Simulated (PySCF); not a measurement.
# Si₆H₁₂: NMR shifts and electronic excitations in gas and solvents, part 2 of 2

PySCF 2.14.0. Atoms count from 0. The steps go on from the part before.

## (5) Ultraviolet spectrum: wB97X-D/def2-SVPD

What the job is given:

```
{"job": {"kind": "uv", "xc": "wB97X-D", "basis": "def2-SVPD", "dynamic": true, "nstates": 6, "ntriplets": 0}, "charge": 0, "multiplicity": 1}
Si    -1.394783     0.983299    -1.207476
Si     0.673413     1.740062    -0.395178
Si     2.118758    -0.101696    -0.220848
Si     1.220433    -1.628012     1.319911
Si    -0.845838    -2.382315     0.501923
Si    -2.294853    -0.542960     0.332367
H     -1.170111     0.278098    -2.509810
H     -2.333839     2.126468    -1.438348
H      1.250629     2.783569    -1.300933
H      0.476965     2.339909     0.963042
H      2.215921    -0.766098    -1.559815
H      3.490236     0.330599     0.196922
H      2.159445    -2.773605     1.540608
H      1.001969    -0.930607     2.627244
H     -1.424708    -3.437120     1.393271
H     -0.645709    -2.967933    -0.862057
H     -2.403086     0.119379     1.671320
H     -3.661658    -0.980745    -0.095431
```

With the program's defaults for keys left out, this is: TDDFT wB97X-D/def2-SVPD, vertical, gas phase, core orbitals frozen in the response.

Output:

```text
coarse grid: 17184 points
cycle   1  E = -1743.3709290524  dE = -2.658e-01  |g| = 2.125e-01  |ddm| = 4.683e+00
cycle   2  E = -1743.3900320305  dE = -1.910e-02  |g| = 9.103e-02  |ddm| = 6.231e-01
cycle   3  E = -1743.3933753340  dE = -3.343e-03  |g| = 3.485e-02  |ddm| = 2.623e-01
cycle   4  E = -1743.3939469395  dE = -5.716e-04  |g| = 5.425e-03  |ddm| = 1.005e-01
cycle   5  E = -1743.3939627069  dE = -1.577e-05  |g| = 7.818e-04  |ddm| = 2.580e-02
cycle   6  E = -1743.3939634120  dE = -7.051e-07  |g| = 1.370e-04  |ddm| = 3.940e-03
final grid: 136024 points
cycle   7  E = -1743.6260989650  dE = -5.848e-05  |g| = 2.224e-03  |ddm| = 9.436e-02
cycle   8  E = -1743.6261008546  dE = -1.890e-06  |g| = 5.646e-04  |ddm| = 1.310e-02
cycle   9  E = -1743.6261010156  dE = -1.609e-07  |g| = 2.095e-04  |ddm| = 2.241e-03
cycle  10  E = -1743.6261010418  dE = -2.625e-08  |g| = 7.351e-05  |ddm| = 9.435e-04
cycle  11  E = -1743.6261010450  dE = -3.161e-09  |g| = 1.622e-05  |ddm| = 2.534e-04
cycle  12  E = -1743.6261010452  dE = -2.483e-10  |g| = 5.897e-06  |ddm| = 7.581e-05
converged SCF energy = -1743.6261010452

Static polarisability (au): isotropic 177.992, principal 142.469 195.647 195.861

Singlet excitations
state   eV       nm        f      main configurations
  1   6.2637    197.9   0.00023   H->L 0.81
  2   6.2939    197.0   0.00000   H->L+1 0.77
  3   6.4932    190.9   0.00000   H-2->L 0.86
  4   6.5014    190.7   0.00000   H-1->L 0.86
  5   6.6755    185.7   0.03952   H-1->L+1 0.52, H-2->L+1 0.23
  6   6.6912    185.3   0.04304   H-2->L+1 0.52, H-1->L+1 0.23
```

Run time: 78 s. Hardware: 1 thread of AMD EPYC 7R43, shared host; peak memory 1.1 GiB.

The orbitals next to the gap, with their largest atomic shares:

```
orbital      eV                         atoms
 HOMO−3  -10.59  Si5 17 %, Si2 17 %, Si0 12 %
 HOMO−2   -9.62  Si2 15 %, Si5 14 %, Si1 14 %
 HOMO−1   -9.62  Si3 15 %, Si0 15 %, Si4 12 %
   HOMO   -9.53  Si5 15 %, Si0 15 %, Si4 15 %
   LUMO    0.87  Si2 12 %, Si5 12 %, Si3 12 %
 LUMO+1    1.23  Si2 12 %, Si0 11 %, Si3 11 %
 LUMO+2    1.43  Si4 14 %, Si1 14 %, Si0 12 %
```

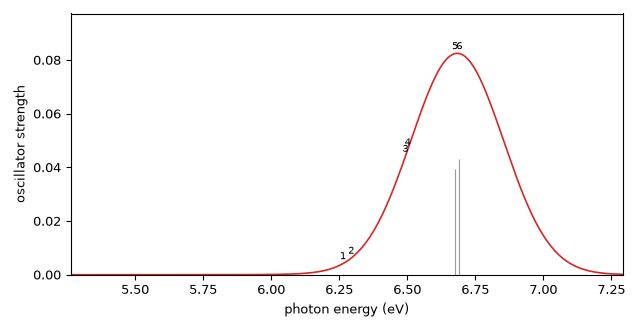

Absorption spectrum from the 6 singlet states computed; above the last one it falls off for lack of states. Lines are broadened to a width of 0.40 eV (Gaussian).

Further results of this job:

```
           property  computed
  dipole moment (D)      0.02
polarisability (Å³)     26.38
 HOMO–LUMO gap (eV)     10.40
      −ε(HOMO) (eV)      9.53
C6 with itself (au)      9410
```

## (6) TDDFT and polarisability: wB97X-D/def2-SVPD in chloroform

The job, as its differences from that of step 5:

```diff
@@ -1,2 +1,2 @@
-{"job": {"kind": "uv", "xc": "wB97X-D", "basis": "def2-SVPD", "dynamic": true, "nstates": 6, "ntriplets": 0}, "charge": 0, "multiplicity": 1}
+{"job": {"kind": "uv", "xc": "wB97X-D", "basis": "def2-SVPD", "solvent": "chloroform", "nstates": 6, "ntriplets": 0}, "charge": 0, "multiplicity": 1}
 Si    -1.394783     0.983299    -1.207476
```

Level: TDDFT wB97X-D/def2-SVPD, vertical, IEF-PCM chloroform (non-equilibrium linear response), core orbitals frozen in the response.

Output:

```text
coarse grid: 17184 points
cycle   1  E = -1743.3715435699  dE = -2.659e-01  |g| = 2.099e-01  |ddm| = 4.684e+00
cycle   2  E = -1743.3910218280  dE = -1.948e-02  |g| = 8.175e-02  |ddm| = 6.442e-01
cycle   3  E = -1743.3938981225  dE = -2.876e-03  |g| = 2.985e-02  |ddm| = 2.470e-01
cycle   4  E = -1743.3943448874  dE = -4.468e-04  |g| = 4.167e-03  |ddm| = 9.932e-02
cycle   5  E = -1743.3943555495  dE = -1.066e-05  |g| = 7.889e-04  |ddm| = 2.194e-02
cycle   6  E = -1743.3943562793  dE = -7.298e-07  |g| = 1.288e-04  |ddm| = 4.136e-03
final grid: 136024 points
cycle   7  E = -1743.6264917757  dE = -5.852e-05  |g| = 2.193e-03  |ddm| = 9.450e-02
cycle   8  E = -1743.6264936464  dE = -1.871e-06  |g| = 5.127e-04  |ddm| = 1.310e-02
cycle   9  E = -1743.6264937958  dE = -1.494e-07  |g| = 1.702e-04  |ddm| = 2.231e-03
cycle  10  E = -1743.6264938167  dE = -2.098e-08  |g| = 5.516e-05  |ddm| = 9.140e-04
cycle  11  E = -1743.6264938187  dE = -1.987e-09  |g| = 1.311e-05  |ddm| = 2.025e-04
cycle  12  E = -1743.6264938189  dE = -2.033e-10  |g| = 3.387e-06  |ddm| = 7.139e-05
converged SCF energy = -1743.6264938189

Static polarisability (au): isotropic 236.039, principal 191.637 258.119 258.362

Singlet excitations
state   eV       nm        f      main configurations
  1   6.2625    198.0   0.00047   H->L 0.81
  2   6.2938    197.0   0.00000   H->L+1 0.76
  3   6.4725    191.6   0.00001   H-2->L 0.87
  4   6.4824    191.3   0.00001   H-1->L 0.87
  5   6.6681    185.9   0.08905   H-1->L+1 0.51, H-2->L+1 0.24
  6   6.6830    185.5   0.09775   H-2->L+1 0.51, H-1->L+1 0.25
```

It took 70 s on 1 thread of AMD EPYC 7R43, shared host; peak memory 1.2 GiB.

In short: HOMO -9.41 eV, LUMO 0.99 eV; lowest singlet 6.26 eV.

## (7) TDDFT and polarisability: wB97X-D/def2-SVPD in cyclohexane

The job, as its differences from that of step 6:

```diff
@@ -1,2 +1,2 @@
-{"job": {"kind": "uv", "xc": "wB97X-D", "basis": "def2-SVPD", "solvent": "chloroform", "nstates": 6, "ntriplets": 0}, "charge": 0, "multiplicity": 1}
+{"job": {"kind": "uv", "xc": "wB97X-D", "basis": "def2-SVPD", "solvent": "cyclohexane", "nstates": 6, "ntriplets": 0}, "charge": 0, "multiplicity": 1}
 Si    -1.394783     0.983299    -1.207476
```

Level: TDDFT wB97X-D/def2-SVPD, vertical, IEF-PCM cyclohexane (non-equilibrium linear response), core orbitals frozen in the response.

Output:

```text
coarse grid: 17184 points
cycle   1  E = -1743.3712602960  dE = -2.659e-01  |g| = 2.112e-01  |ddm| = 4.683e+00
cycle   2  E = -1743.3905789308  dE = -1.932e-02  |g| = 8.604e-02  |ddm| = 6.343e-01
cycle   3  E = -1743.3936694125  dE = -3.090e-03  |g| = 3.211e-02  |ddm| = 2.541e-01
cycle   4  E = -1743.3941711507  dE = -5.017e-04  |g| = 4.728e-03  |ddm| = 9.939e-02
cycle   5  E = -1743.3941839122  dE = -1.276e-05  |g| = 7.847e-04  |ddm| = 2.372e-02
cycle   6  E = -1743.3941846308  dE = -7.186e-07  |g| = 1.304e-04  |ddm| = 4.025e-03
final grid: 136024 points
cycle   7  E = -1743.6263201106  dE = -5.850e-05  |g| = 2.206e-03  |ddm| = 9.444e-02
cycle   8  E = -1743.6263219911  dE = -1.880e-06  |g| = 5.333e-04  |ddm| = 1.310e-02
cycle   9  E = -1743.6263221445  dE = -1.534e-07  |g| = 1.849e-04  |ddm| = 2.222e-03
cycle  10  E = -1743.6263221672  dE = -2.271e-08  |g| = 6.332e-05  |ddm| = 9.216e-04
cycle  11  E = -1743.6263221697  dE = -2.464e-09  |g| = 1.433e-05  |ddm| = 2.242e-04
cycle  12  E = -1743.6263221699  dE = -2.187e-10  |g| = 4.631e-06  |ddm| = 7.333e-05
converged SCF energy = -1743.6263221699

Static polarisability (au): isotropic 206.937, principal 165.166 227.709 227.936

Singlet excitations
state   eV       nm        f      main configurations
  1   6.2617    198.0   0.00045   H->L 0.81
  2   6.2920    197.1   0.00000   H->L+1 0.76
  3   6.4714    191.6   0.00001   H-2->L 0.87
  4   6.4812    191.3   0.00001   H-1->L 0.87
  5   6.6652    186.0   0.08594   H-1->L+1 0.52, H-2->L+1 0.24
  6   6.6802    185.6   0.09430   H-2->L+1 0.52, H-1->L+1 0.25
```

It took 69 s on 1 thread of AMD EPYC 7R43, shared host; peak memory 1.2 GiB.

Key values: HOMO -9.45 eV, LUMO 0.95 eV; lowest singlet 6.26 eV.

## (8) Run by run: NMR shifts

Shifts (ppm), means over like atoms, with basis size and wall time:

```
                         run    H6     Si0  functions  time
 PBE0/pcSseg-1 in chloroform  3.63  -109.2        204  45 s
PBE0/pcSseg-1 in cyclohexane  3.64  -109.3        204  41 s
```

The continuum's effect on the ground state:

```
    solvent     ε  polarisation energy (Eh)  μ (D)
cyclohexane  2.02                   -0.0003   0.02
 chloroform  4.71                   -0.0005   0.02
```

## (9) Run by run: electronic excitations

Excitations and ground-state properties, with basis size and wall time:

```
                             run  lowest singlet (eV)  brightest (eV)      f  gap (eV)  α (Å³)  μ (D)  functions  time
               wB97X-D/def2-SVPD                 6.26            6.69  0.043     10.40   26.38   0.02        240  78 s
 wB97X-D/def2-SVPD in chloroform                 6.26            6.68  0.098     10.40   34.98   0.02        240  70 s
wB97X-D/def2-SVPD in cyclohexane                 6.26            6.68  0.094     10.40   30.66   0.02        240  69 s
```

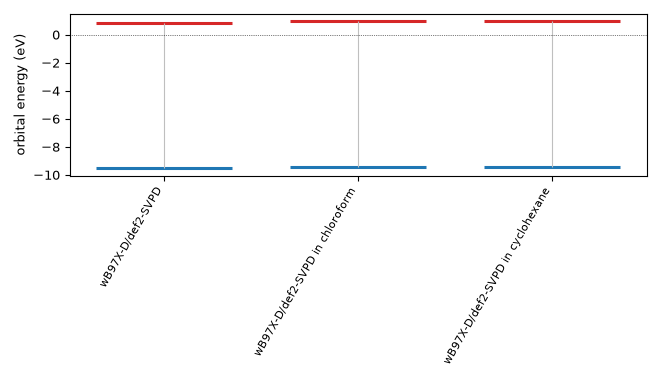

HOMO (blue) and LUMO (red) run by run.

The continuum's effect on the ground state:

```
    solvent     ε  polarisation energy (Eh)  μ (D)
cyclohexane  2.02                   -0.0002   0.02
 chloroform  4.71                   -0.0004   0.02
```

## (10) What came out

What follows sums up all 2 parts.

```
                                                                            quantity                        value
                                                                         point group                          D3d
                                                rotational constants (main isotopes)         0.99, 0.99, 0.55 GHz
  1H shifts against TMS (PBE0/pcSseg-1, chloroform, means over atoms taken as alike)                     3.63 ppm
29Si shifts against TMS (PBE0/pcSseg-1, chloroform, means over atoms taken as alike)                   -109.2 ppm
                                                  lowest singlet (wB97X-D/def2-SVPD)  6.26 eV (198 nm), f = 0.000
                                            brightest single state of those computed  state 6, 6.69 eV, f = 0.043
                                                           range of the shift of Si0         -109.3 to -109.2 ppm
                                                         range of the lowest singlet              6.26 to 6.26 eV
```

**Reading.** Over 9 steps the energy fell by 0.311 eV; of the close pairs, Si3–H12 changed most, 1.424 to 1.498 Å. No frequency check was run at this level, so the end point may be a saddle. The first singlet state (HOMO→LUMO 0.81) lies at 6.26 eV and is dark; of the 6 states computed, the strongest absorption comes from states 5 to 6 together at 6.69 eV (the last computed, so partners may be missing). In ppm, Si0 (with its like atoms) moves most: its shift spreads over 0.2 ppm, from -109.3 (PBE0/pcSseg-1 in cyclohexane) to -109.2 (PBE0/pcSseg-1 in chloroform). The continuum holds electrostatics alone: no hydrogen bonds to the solvent, and the gas-phase geometry is kept.
